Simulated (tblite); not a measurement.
**Run report: C7H8FNO, geometry relaxation**

C7H8FNO, computed with GFN2-xTB geometry optimisation, gas phase (tblite 0.8.0).

It belongs to a series of runs on one base structure; here: CH2 replaced by C=O.

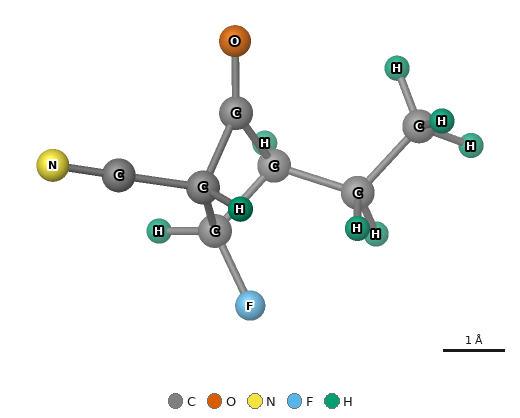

Figure 1. The input geometry (ball-and-stick view, seen at a tilt). Bond lengths as drawn: C–C 1.47 to 1.52 Å, C–F 1.38 Å, C–H 1.10 to 1.14 Å, C–N 1.15 Å and C–O 1.21 Å.

Summary

- outcome: converged
- total energy: −836.1290 eV
- hardware: 1 CPU thread, shared host
- wall time: 0.6 s
- peak memory: 0.18 GiB

The input
```
{"job": {"kind": "relax", "xc": "GFN2-xTB", "basis": "xTB"}, "charge": 0, "multiplicity": 1}
C      2.408600     0.285200    -0.383400
C      1.234000    -0.611200    -0.070700
C      0.033300    -0.398100    -0.908300
C     -0.597300     0.958000    -0.876300
O     -0.413900     1.988800    -1.485200
C     -1.490300     0.462600     0.219300
C     -2.871200     0.907600    -0.003300
N     -3.951000     1.272600    -0.171100
C     -1.195000    -0.952900    -0.234200
F     -0.902900    -1.811000     0.803100
H      2.595200     1.024200     0.420600
H      3.293500    -0.398700    -0.417800
H      2.316700     0.775000    -1.364600
H      1.548200    -1.682900    -0.166400
H      0.930300    -0.417900     1.009500
H      0.146500    -0.782400    -1.932900
H     -1.119500     0.721900     1.220900
H     -1.973700    -1.334400    -0.935700
```

The first line tells a small driver script what to run in tblite; the rest is the geometry in Å.

Launched with:
```bash
OMP_NUM_THREADS=1 python <driver script> task.json out
```

The program's output
```
step      E/eV     max force
  0    -835.43023    3.162
  1    -835.68097    3.100
  2    -835.70307    4.798
  3    -835.81184    1.903
  4    -835.84563    1.698
  5    -835.88800    0.380
  6    -835.90955    0.314
  7    -835.92343    0.357
  8    -835.93278    0.209
  9    -835.94110    0.182
 10    -835.94684    0.229
 11    -835.95190    0.290
 12    -835.95726    0.244
 13    -835.96298    0.167
 14    -835.96814    0.165
 15    -835.97275    0.194
 16    -835.97753    0.237
 17    -835.98262    0.189
 18    -835.98705    0.176
 19    -835.99018    0.138
 20    -835.99243    0.134
 21    -835.99432    0.141
 22    -835.99593    0.095
 23    -835.99723    0.091
 24    -835.99842    0.068
 25    -835.99978    0.086
 26    -836.00144    0.100
 27    -836.00342    0.128
 28    -836.00589    0.114
 29    -836.00923    0.164
 30    -836.01369    0.203
 31    -836.01896    0.178
 32    -836.02467    0.187
 33    -836.03101    0.167
 34    -836.03846    0.218
 35    -836.04709    0.263
 36    -836.05128    0.551
 37    -836.05979    0.385
 38    -836.06702    0.259
 39    -836.07185    0.188
 40    -836.07801    0.163
 41    -836.08119    0.144
 42    -836.08623    0.123
 43    -836.08901    0.137
 44    -836.09227    0.168
 45    -836.09460    0.206
 46    -836.09716    0.237
 47    -836.09942    0.206
 48    -836.10266    0.172
 49    -836.10411    0.093
 50    -836.10641    0.092
 51    -836.10808    0.174
 52    -836.10979    0.122
 53    -836.11122    0.163
 54    -836.11254    0.107
 55    -836.11382    0.068
 56    -836.11488    0.056
 57    -836.11549    0.060
 58    -836.11608    0.063
 59    -836.11661    0.058
 60    -836.11742    0.067
 61    -836.11843    0.070
 62    -836.11944    0.104
 63    -836.12016    0.102
 64    -836.12060    0.064
 65    -836.12096    0.042
 66    -836.12132    0.044
 67    -836.12160    0.052
 68    -836.12181    0.041
 69    -836.12202    0.033
 70    -836.12232    0.046
 71    -836.12278    0.089
 72    -836.12338    0.119
 73    -836.12400    0.111
 74    -836.12458    0.068
 75    -836.12514    0.059
 76    -836.12563    0.081
 77    -836.12595    0.064
 78    -836.12611    0.033
 79    -836.12624    0.025
 80    -836.12638    0.047
 81    -836.12654    0.068
 82    -836.12669    0.056
 83    -836.12680    0.026
 84    -836.12691    0.023
 85    -836.12705    0.054
 86    -836.12726    0.082
 87    -836.12751    0.083
 88    -836.12775    0.054
 89    -836.12796    0.029
 90    -836.12815    0.033
 91    -836.12831    0.046
 92    -836.12845    0.039
 93    -836.12857    0.031
 94    -836.12869    0.029
 95    -836.12880    0.033
 96    -836.12887    0.019
 97    -836.12891    0.017
 98    -836.12894    0.018
 99    -836.12897    0.023
100    -836.12900    0.021
101    -836.12902    0.012
102    -836.12903    0.009
```

Trajectory as extended XYZ (Å, eV, eV/Å), 6 of the 103 frames kept, from step=0 to step=102
```
18
Properties=species:S:1:pos:R:3:forces:R:3 step=0 energy=-835.43023
C     2.4086    0.2852   -0.3834    1.4180  -0.2610  -0.0950
C     1.2340   -0.6112   -0.0707    0.6420  -0.4910   1.8910
C     0.0333   -0.3981   -0.9083   -0.0790  -0.7590  -2.6190
C    -0.5973    0.9580   -0.8763    1.6090   1.6610  -0.5370
O    -0.4139    1.9888   -1.4852   -0.5440  -1.3410   0.8460
C    -1.4903    0.4626    0.2193   -2.7640   1.5060   0.3040
C    -2.8712    0.9076   -0.0033   -0.5690   0.3040   0.6650
N    -3.9510    1.2726   -0.1711    1.2170  -0.4810   0.0380
C    -1.1950   -0.9529   -0.2342   -0.4210  -0.4530   0.5420
F    -0.9029   -1.8110    0.8031   -0.7040  -0.1840  -0.5000
H     2.5952    1.0242    0.4206   -0.1870  -0.2960  -0.7230
H     3.2935   -0.3987   -0.4178   -0.3720   0.9200  -0.0720
H     2.3167    0.7750   -1.3646    0.0260  -0.0950   0.5430
H     1.5482   -1.6829   -0.1664   -0.4150   0.7820   0.2330
H     0.9303   -0.4179    1.0095    0.4440  -0.4930  -1.0750
H     0.1465   -0.7824   -1.9329    0.4630   0.0520   0.0170
H    -1.1195    0.7219    1.2209   -0.2490  -0.1090  -0.2450
H    -1.9737   -1.3344   -0.9357    0.4860  -0.2610   0.7880
18
Properties=species:S:1:pos:R:3:forces:R:3 step=20 energy=-835.99243
C     2.4666    0.2707   -0.4268   -0.0410  -0.0250  -0.0020
C     1.3108   -0.6535   -0.0322   -0.0700  -0.0040  -0.0360
C     0.0601   -0.4354   -0.8998   -0.0480  -0.0100   0.0240
C    -0.5196    0.9647   -0.8250    0.0850  -0.0200   0.1010
O    -0.2900    1.9925   -1.3758   -0.0400   0.0270   0.0530
C    -1.6076    0.5067    0.1661    0.0340   0.0450  -0.0100
C    -2.9605    0.9548    0.0089    0.0360  -0.0040   0.0110
N    -4.0450    1.2944   -0.1142    0.0330  -0.0140  -0.0560
C    -1.2456   -0.9405   -0.2409   -0.0550   0.0160  -0.0030
F    -1.1000   -1.8030    0.8054    0.0270  -0.0070  -0.0180
H     2.5697    1.0776    0.2939    0.0220   0.0340  -0.0630
H     3.4012   -0.2823   -0.4588    0.0100   0.0470   0.0240
H     2.2996    0.7155   -1.4044    0.0080  -0.0380  -0.0070
H     1.6020   -1.7011   -0.1330   -0.0190   0.0280  -0.0160
H     1.0543   -0.4925    1.0170   -0.0200  -0.0320  -0.0370
H     0.2478   -0.7832   -1.9196    0.0000   0.0020   0.0790
H    -1.2836    0.7022    1.1937    0.0130   0.0320  -0.0190
H    -1.9690   -1.3812   -0.9308    0.0240  -0.0780  -0.0260
18
Properties=species:S:1:pos:R:3:forces:R:3 step=41 energy=-836.08119
C     2.4221    0.2513   -0.5611    0.0250  -0.0200   0.0530
C     1.3418   -0.7057   -0.0736   -0.0910   0.0310  -0.0690
C     0.0370   -0.4030   -0.8262   -0.0320   0.0560  -0.0040
C    -0.4523    1.0071   -0.5611   -0.0680  -0.0490   0.0320
O    -0.0954    2.0989   -0.8639    0.0050   0.0530  -0.0310
C    -1.6408    0.4939    0.2747    0.0150  -0.0620   0.0030
C    -2.9353    0.9589   -0.1244    0.0050   0.0180   0.0000
N    -3.9528    1.3041   -0.5147   -0.0060   0.0000   0.0420
C    -1.2614   -0.9381   -0.1786    0.0980  -0.0610   0.0080
F    -1.0516   -1.8111    0.8483   -0.0770  -0.0250   0.0750
H     2.2355    1.2505   -0.1750    0.0690   0.0060  -0.0630
H     3.4013   -0.0755   -0.2216    0.0010   0.0200  -0.0270
H     2.4136    0.3008   -1.6489    0.1250  -0.0250   0.0660
H     1.6286   -1.7436   -0.2579   -0.0460   0.0410  -0.0060
H     1.1899   -0.5847    1.0028    0.0010  -0.0390  -0.0870
H     0.1663   -0.6412   -1.8851   -0.0390   0.0050   0.0520
H    -1.4690    0.6492    1.3446   -0.0830   0.0070  -0.0560
H    -1.9862   -1.4056   -0.8548    0.0990   0.0440   0.0120
18
Properties=species:S:1:pos:R:3:forces:R:3 step=61 energy=-836.11843
C     2.4849    0.2090   -0.6125   -0.0090  -0.0110  -0.0030
C     1.3581   -0.6945   -0.1265    0.0310  -0.0020   0.0040
C     0.0242   -0.3389   -0.7898    0.0190   0.0410  -0.0170
C    -0.4888    1.0461   -0.4554    0.0000   0.0430   0.0260
O    -0.1267    2.1572   -0.6745    0.0160   0.0100   0.0000
C    -1.7084    0.4785    0.2924   -0.0120   0.0050  -0.0130
C    -2.9824    0.9373   -0.1775   -0.0510   0.0000   0.0190
N    -3.9850    1.3038   -0.5872    0.0480  -0.0440   0.0080
C    -1.2509   -0.9342   -0.1452    0.0050  -0.0140   0.0090
F    -1.0255   -1.7742    0.9066    0.0260  -0.0080   0.0310
H     2.2415    1.2542   -0.4429    0.0080   0.0100   0.0230
H     3.4013   -0.0259   -0.0784    0.0090   0.0060   0.0190
H     2.6678    0.0729   -1.6746   -0.0370  -0.0320  -0.0500
H     1.5919   -1.7360   -0.3528   -0.0180  -0.0360   0.0150
H     1.2600   -0.6059    0.9568   -0.0300   0.0180   0.0130
H     0.0930   -0.5113   -1.8650    0.0180  -0.0060  -0.0400
H    -1.6325    0.6231    1.3734   -0.0080   0.0120   0.0030
H    -1.9312   -1.4549   -0.8230   -0.0150   0.0100  -0.0460
18
Properties=species:S:1:pos:R:3:forces:R:3 step=82 energy=-836.12669
C     2.5057    0.1675   -0.6383    0.0060   0.0060   0.0040
C     1.3511   -0.6694   -0.1058    0.0000   0.0090  -0.0030
C     0.0318   -0.2930   -0.7866    0.0010   0.0060   0.0070
C    -0.4922    1.0821   -0.4232    0.0020  -0.0090   0.0040
O    -0.1243    2.1988   -0.5992   -0.0060   0.0060  -0.0040
C    -1.7171    0.4872    0.2966   -0.0060  -0.0100   0.0000
C    -3.0062    0.8956   -0.1757   -0.0470   0.0300  -0.0090
N    -4.0300    1.1895   -0.5911    0.0400   0.0050   0.0050
C    -1.2426   -0.9123   -0.1646    0.0050  -0.0070  -0.0040
F    -1.0153   -1.7717    0.8715    0.0090  -0.0100  -0.0050
H     2.3056    1.2275   -0.5032   -0.0090  -0.0050  -0.0080
H     3.4185   -0.0792   -0.1032    0.0210  -0.0110  -0.0100
H     2.6636   -0.0205   -1.6978   -0.0030  -0.0020   0.0020
H     1.5387   -1.7310   -0.2823   -0.0050   0.0120   0.0130
H     1.2556   -0.5245    0.9723   -0.0090   0.0040  -0.0050
H     0.1205   -0.4424   -1.8651   -0.0050  -0.0080   0.0090
H    -1.6559    0.6216    1.3798   -0.0030  -0.0130   0.0060
H    -1.9163   -1.4197   -0.8605    0.0090  -0.0050  -0.0030
18
Properties=species:S:1:pos:R:3:forces:R:3 step=102 energy=-836.12903
C     2.5155    0.1506   -0.6615    0.0000  -0.0020  -0.0040
C     1.3526   -0.6450   -0.0851    0.0000  -0.0010   0.0000
C     0.0354   -0.2768   -0.7736   -0.0010   0.0010   0.0000
C    -0.5050    1.0869   -0.3935   -0.0020   0.0030   0.0000
O    -0.1483    2.2099   -0.5508    0.0060   0.0010   0.0010
C    -1.7319    0.4687    0.3044   -0.0040   0.0000  -0.0010
C    -3.0120    0.8927   -0.1806    0.0040  -0.0030  -0.0010
N    -4.0220    1.2113   -0.6104    0.0000   0.0010   0.0010
C    -1.2391   -0.9185   -0.1761   -0.0010   0.0030   0.0010
F    -1.0129   -1.7949    0.8460    0.0000   0.0040  -0.0010
H     2.3378    1.2181   -0.5573   -0.0020  -0.0040   0.0040
H     3.4343   -0.1005   -0.1380   -0.0050   0.0060  -0.0040
H     2.6482   -0.0737   -1.7176    0.0030  -0.0010   0.0030
H     1.5225   -1.7154   -0.2184   -0.0010   0.0000   0.0040
H     1.2662   -0.4542    0.9866   -0.0020   0.0000  -0.0020
H     0.1370   -0.4134   -1.8525   -0.0020   0.0010   0.0020
H    -1.6884    0.5811    1.3911    0.0060  -0.0050  -0.0020
H    -1.8987   -1.4205   -0.8892    0.0020  -0.0030   0.0010
```

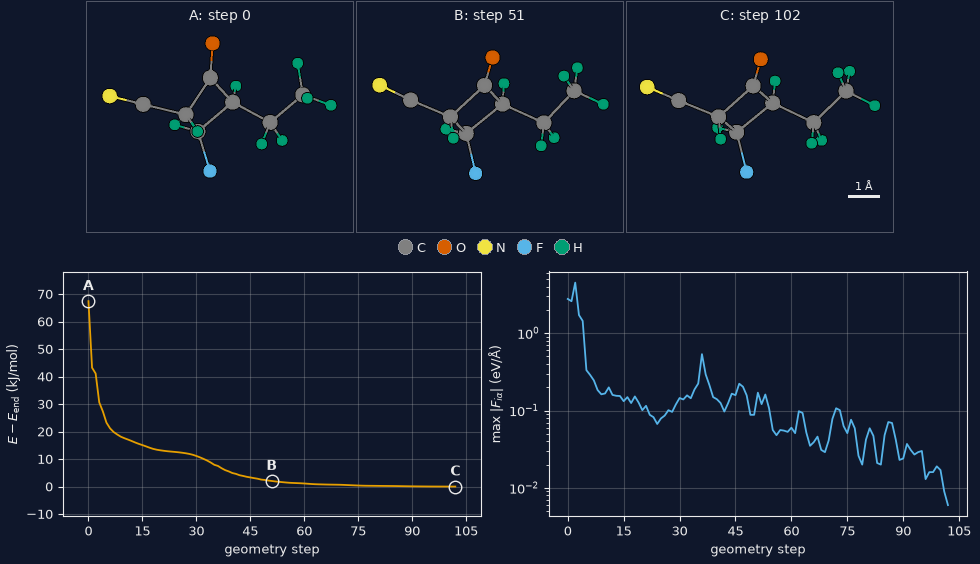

Figure 2. Frames of the relaxation (ball-and-stick view, seen at a tilt) above the curves, on which the letters mark them (steps are counted from 0).

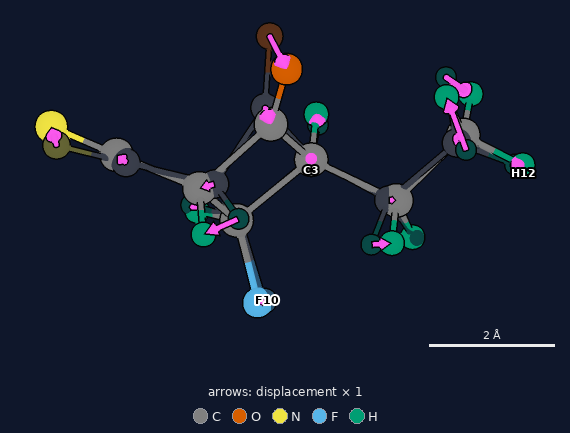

Figure 3. Start (faint) and end (solid) with the displacements as pink arrows, at true length (ball-and-stick view, seen at a tilt). The two geometries are laid on each other by the best rigid fit. Over 102 geometry steps the energy falls by 67.4 kJ/mol. The largest force component goes from 2.8 to 0.006 eV/Å. The largest move after the best rigid fit is that of H11, 1.03 Å. Largest moves by element: H 1.03 Å, O 0.97 Å, C 0.49 Å, N 0.48 Å, F 0.12 Å. Distances before and after: C2–C3 1.479 → 1.531 Å, C2–H15 1.139 → 1.092 Å, C4–C6 1.498 → 1.541 Å, C3–C9 1.507 → 1.547 Å. Among the angles that change: F10–C9–H18 114.1° → 107.1°, C4–C6–C7 110.5° → 116.1°, C2–C1–H12 105.0° → 110.0°. (Atoms are counted from 1 in the order of the input.)

Hardware: one thread of Arm Neoverse V2. The machine was shared with other jobs.
